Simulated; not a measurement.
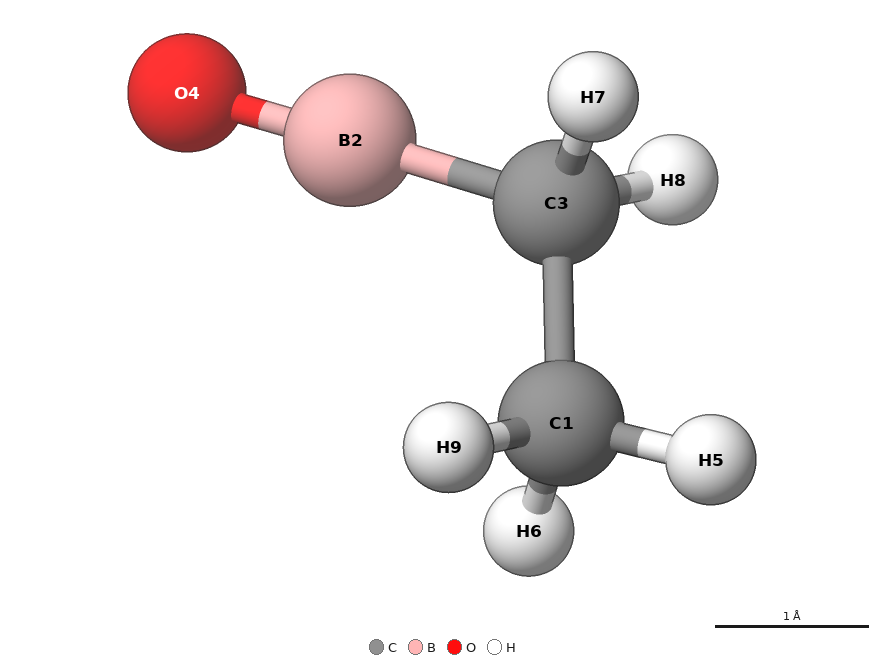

Orthographic view with a scale bar. The computed structure is the end point of a PBE0-D4/def2-TZVP optimisation. No frequency run is at hand to confirm it as a minimum.

Give an XYZ file in the frame of the picture: x to the right, y up, z towards the viewer, origin at the mean of the atomic positions.

```xyz
9
C2H5BO
C    0.32  -0.90   0.42
B   -1.06   0.96  -0.68
C    0.29   0.54  -0.09
O   -2.13   1.27  -1.14
H    1.31  -1.14   0.82
H    0.11  -1.61  -0.39
H    0.53   1.24   0.72
H    1.05   0.70  -0.86
H   -0.42  -1.06   1.20
```

Cost: a run of the PBE0-D4/def2-TZVP calculation behind this (9 atoms in its input) needed 15 s of wall time on 2 threads of Arm Neoverse V2. The host was shared with other jobs. The program was a development build.
